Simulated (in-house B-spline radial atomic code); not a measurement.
# Co²⁴⁺: other nuclei and constants

Thought experiments on Co²⁴⁺: change the model or size of the nucleus and the speed of light, one thing at a time, and follow the levels.

Method: Dirac-Hartree-Fock, average of configuration, Fermi nucleus, basis-set limit. Code: in-house B-spline radial atomic code version 1.

**1. Starting point**

| Item | Value |
| --- | --- |
| element | cobalt (Z = 27) |
| charge | +24 |
| electrons | 3 |
| configuration | [He] 2s1 |
| Hamiltonian | Dirac-Coulomb |
| nucleus | Fermi, rms radius 3.788 fm |

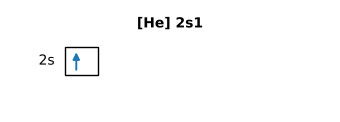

Occupation of the outer shells (arrows by Hund's rule).

The boxes draw the filling by Hund's rule, which heavy ions in jj coupling don't follow; these runs average over all states of the configuration.

Settings of the run:

```ini
Z = 27
electrons = 3.0
configuration = [He] 2s1
hamiltonian = dirac
method = hf
spin_polarised = False
nucleus = fermi
rms_radius = 3.7875
mass_number = 59
atomic_mass = 58.933193524
speed_of_light = 137.035999084
```

The reference is known from an earlier run: -800.782512 hartree (electron-nucleus part -1645.0230, recoil term 0.007454088) in all. Up to eight levels, counted from the top:

```
orbital  occupation  energy (eV)  <r> (bohr)
  1s1/2           2     -9413.68     0.05566
  2s1/2           1     -2219.88      0.2299
```

**2. Gaussian nucleus**

Settings: those of step 1 with these lines changed.

```diff
@@ -6,3 +6,3 @@
 spin_polarised = False
-nucleus = fermi
+nucleus = gauss
 rms_radius = 3.7875
```

From the run's result record (rounded, not every field):

```text
status: converged
scf [iteration, energy, orbital gradient]:
  - [1, -799.193247294, 2.18]
  - [2, -800.782441912, 0.0164]
  - [3, -800.782497573, 0.00815]
  - [4, -800.782511276, 0.00404]
  - [5, -800.78251575, 3.55e-05]
  - [6, -800.782515751, 8.86e-08]
energy [hartree]: {"total": -800.782515751, "kinetic": 816.929564601, "nuclear": -1645.02299026, "coulomb": 44.7548384241, "exact_exchange": -17.4439285153}
breit [hartree]: {"gaunt": 0.2816494, "retardation": -0.002950598, "frequency_dependence": 5.232877e-05}
qed [hartree]: {"self_energy": 0.3703123, "uehling": -0.03233926, "wichmann_kroll": 0.0002121597}
recoil [hartree]: 0.007454088
total_with_corrections [hartree]: -800.158125377
orbitals [hartree, bohr; first row names the columns]:
  - ["name", "occ", "eps", "<r>"]
  - ["1s1/2", 2.0, -345.94618344, 0.055661]
  - ["2s1/2", 1.0, -81.579238952, 0.22989]
sum_r [bohr^k]: {"-1": 60.92695, "1": 0.3412172, "2": 0.0700737}
energy_minus_base [hartree]: -4.11191115e-06
energy_minus_base_with_corrections [hartree]: -4.15883994e-06
```

Wall time 0.09 s (1 thread, shared host).

energy_minus_base is the energy less that of the reference run.

**3. Uniform sphere**

Settings: those of step 2 with these lines changed.

```diff
@@ -6,3 +6,3 @@
 spin_polarised = False
-nucleus = gauss
+nucleus = sphere
 rms_radius = 3.7875
```

Result record:

```text
status: converged
scf [iteration, energy, orbital gradient]:
  - [1, -799.193240178, 2.18]
  - [2, -800.782434788, 0.0164]
  - [3, -800.782490448, 0.00815]
  - [4, -800.782504151, 0.00404]
  - [5, -800.782508626, 3.55e-05]
  - [6, -800.782508626, 8.81e-08]
energy [hartree]: {"total": -800.782508626, "kinetic": 816.929526645, "nuclear": -1645.02294495, "coulomb": 44.7548380155, "exact_exchange": -17.4439283378}
breit [hartree]: {"gaunt": 0.2816494, "retardation": -0.002950598, "frequency_dependence": 5.232877e-05}
qed [hartree]: {"self_energy": 0.3703122, "uehling": -0.03233904, "wichmann_kroll": 0.0002121596}
recoil [hartree]: 0.007454088
total_with_corrections [hartree]: -800.158118094
orbitals [hartree, bohr; first row names the columns]:
  - ["name", "occ", "eps", "<r>"]
  - ["1s1/2", 2.0, -345.94618019, 0.055661]
  - ["2s1/2", 1.0, -81.579238564, 0.22989]
sum_r [bohr^k]: {"-1": 60.92695, "1": 0.3412172, "2": 0.0700737}
energy_minus_base [hartree]: 3.01234286e-06
energy_minus_base_with_corrections [hartree]: 3.12381007e-06
```

Run time: 0.08 s. Hardware: 1 thread, shared host.

**4. Nearly point-like nucleus (rms radius 0.01 fm)**

Settings: those of step 3 with these lines changed.

```diff
@@ -6,4 +6,4 @@
 spin_polarised = False
-nucleus = sphere
-rms_radius = 3.7875
+nucleus = gauss
+rms_radius = 0.01
 mass_number = 59
```

Result record:

```text
status: converged
scf [iteration, energy, orbital gradient]:
  - [1, -799.197997587, 2.18]
  - [2, -800.787291883, 0.0165]
  - [3, -800.787347547, 0.00816]
  - [4, -800.787361251, 0.00405]
  - [5, -800.787365726, 3.56e-05]
  - [6, -800.787365726, 9.25e-08]
energy [hartree]: {"total": -800.787365726, "kinetic": 816.946488215, "nuclear": -1645.04492063, "coulomb": 44.7551157351, "exact_exchange": -17.4440490499}
breit [hartree]: {"gaunt": 0.2816561, "retardation": -0.002950623, "frequency_dependence": 5.232977e-05}
qed [hartree]: {"self_energy": 0.3703123, "uehling": -0.03235256, "wichmann_kroll": 0.0002121974}
recoil [hartree]: 0.007454133
total_with_corrections [hartree]: -800.162981874
orbitals [hartree, bohr; first row names the columns]:
  - ["name", "occ", "eps", "<r>"]
  - ["1s1/2", 2.0, -345.94839828, 0.055661]
  - ["2s1/2", 1.0, -81.579502473, 0.22989]
sum_r [bohr^k]: {"-1": 60.92759, "1": 0.3412158, "2": 0.07007321}
energy_minus_base [hartree]: -0.00485408743
energy_minus_base_with_corrections [hartree]: -0.00486065586
```

It took 0.21 s on 1 thread, shared host.

**5. Rms radius × 0.98**

Settings: those of step 4 with these lines changed.

```diff
@@ -6,4 +6,4 @@
 spin_polarised = False
-nucleus = gauss
-rms_radius = 0.01
+nucleus = fermi
+rms_radius = 3.7117
 mass_number = 59
```

Result record:

```text
status: converged
scf [iteration, energy, orbital gradient]:
  - [1, -799.193255292, 2.18]
  - [2, -800.782626267, 0.0163]
  - [3, -800.782681934, 0.0081]
  - [4, -800.782695638, 0.00402]
  - [5, -800.782700113, 3.55e-05]
  - [6, -800.782700114, 8.8e-08]
energy [hartree]: {"total": -800.782700114, "kinetic": 816.930193102, "nuclear": -1645.02380908, "coulomb": 44.754848964, "exact_exchange": -17.4439330967}
breit [hartree]: {"gaunt": 0.2816496, "retardation": -0.002950599, "frequency_dependence": 5.232881e-05}
qed [hartree]: {"self_energy": 0.3703123, "uehling": -0.03233964, "wichmann_kroll": 0.0002121611}
recoil [hartree]: 0.00745409
total_with_corrections [hartree]: -800.158309887
orbitals [hartree, bohr; first row names the columns]:
  - ["name", "occ", "eps", "<r>"]
  - ["1s1/2", 2.0, -345.94626764, 0.055661]
  - ["2s1/2", 1.0, -81.579248968, 0.22989]
sum_r [bohr^k]: {"-1": 60.92698, "1": 0.3412172, "2": 0.07007368}
energy_minus_base [hartree]: -0.000188474856
energy_minus_base_with_corrections [hartree]: -0.00018866877
```

Wall time 0.09 s (1 thread, shared host).

**6. Rms radius × 1.02**

Settings: those of step 5 with these lines changed.

```diff
@@ -7,3 +7,3 @@
 nucleus = fermi
-rms_radius = 3.7117
+rms_radius = 3.8633
 mass_number = 59
```

Result record:

```text
status: converged
scf [iteration, energy, orbital gradient]:
  - [1, -799.193129078, 2.17]
  - [2, -800.782245689, 0.0165]
  - [3, -800.782301348, 0.0082]
  - [4, -800.78231505, 0.00406]
  - [5, -800.782319524, 3.56e-05]
  - [6, -800.782319525, 8.96e-08]
energy [hartree]: {"total": -800.782319525, "kinetic": 816.928880026, "nuclear": -1645.02210311, "coulomb": 44.7548272019, "exact_exchange": -17.4439236382}
breit [hartree]: {"gaunt": 0.2816491, "retardation": -0.002950597, "frequency_dependence": 5.232873e-05}
qed [hartree]: {"self_energy": 0.3703123, "uehling": -0.03233873, "wichmann_kroll": 0.0002121582}
recoil [hartree]: 0.007454086
total_with_corrections [hartree]: -800.157928911
orbitals [hartree, bohr; first row names the columns]:
  - ["name", "occ", "eps", "<r>"]
  - ["1s1/2", 2.0, -345.94609383, 0.055661]
  - ["2s1/2", 1.0, -81.57922829, 0.22989]
sum_r [bohr^k]: {"-1": 60.92693, "1": 0.3412173, "2": 0.07007372}
energy_minus_base [hartree]: 0.000192114043
energy_minus_base_with_corrections [hartree]: 0.00019230707
```

Run time: 0.09 s. Hardware: 1 thread, shared host.

**7. Speed of light × 0.95**

Settings of the run:

```ini
Z = 27
electrons = 3.0
configuration = [He] 2s1
hamiltonian = dirac
method = hf
spin_polarised = False
nucleus = fermi
rms_radius = 3.7875
mass_number = 59
atomic_mass = 58.933193524
speed_of_light = 130.1841991298
```

Result record:

```text
status: converged
scf [iteration, energy, orbital gradient]:
  - [1, -800.063825711, 2.19]
  - [2, -801.657046717, 0.0166]
  - [3, -801.657102819, 0.00822]
  - [4, -801.657116631, 0.00407]
  - [5, -801.65712114, 3.59e-05]
  - [6, -801.65712114, 8.92e-08]
energy [hartree]: {"total": -801.657121141, "kinetic": 819.626905303, "nuclear": -1648.64034052, "coulomb": 44.8290980777, "exact_exchange": -17.4727840032}
orbitals [hartree, bohr; first row names the columns]:
  - ["name", "occ", "eps", "<r>"]
  - ["1s1/2", 2.0, -346.308316, 0.055583]
  - ["2s1/2", 1.0, -81.684175068, 0.22955]
sum_r [bohr^k]: {"-1": 61.06094, "1": 0.3407183, "2": 0.06988381}
energy_minus_base [hartree]: -0.874609502
```

Run time: 0.07 s. Hardware: 1 thread, shared host.

**8. Results**

All values are changes from the reference run; energy changes under 2e-05 eV count as noise.

| change | Δ total energy (eV) | Δ 1s1/2 level (eV) | Δ 2s1/2 level (eV) |
| --- | --- | --- | --- |
| Gaussian nucleus | -0.0001119 | -5.108e-05 | below noise |
| uniform sphere | +8.197e-05 | +3.744e-05 | below noise |
| nearly point-like nucleus (rms radius 0.01 fm) | -0.1321 | -0.06032 | -0.007177 |
| rms radius × 0.98 | -0.005129 | -0.002342 | -0.0002787 |
| rms radius × 1.02 | +0.005228 | +0.002387 | +0.000284 |
| speed of light × 0.95 | -23.8 | -9.854 | -2.855 |

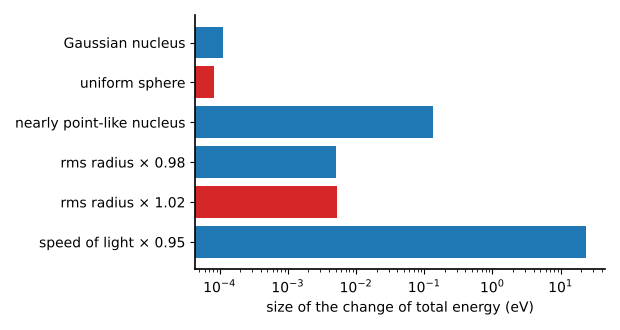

Size of each change on a logarithmic scale; red raises the energy, blue lowers it.

**Reading.** The largest shift, -23.8 eV, belongs to the run "speed of light × 0.95". A radius 2 % larger raises the energy by 0.00523 eV, and one 2 % smaller lowers it by 0.00513 eV. At a fixed rms radius the shape of the nuclear charge matters less than that: at most 0.00011 eV.
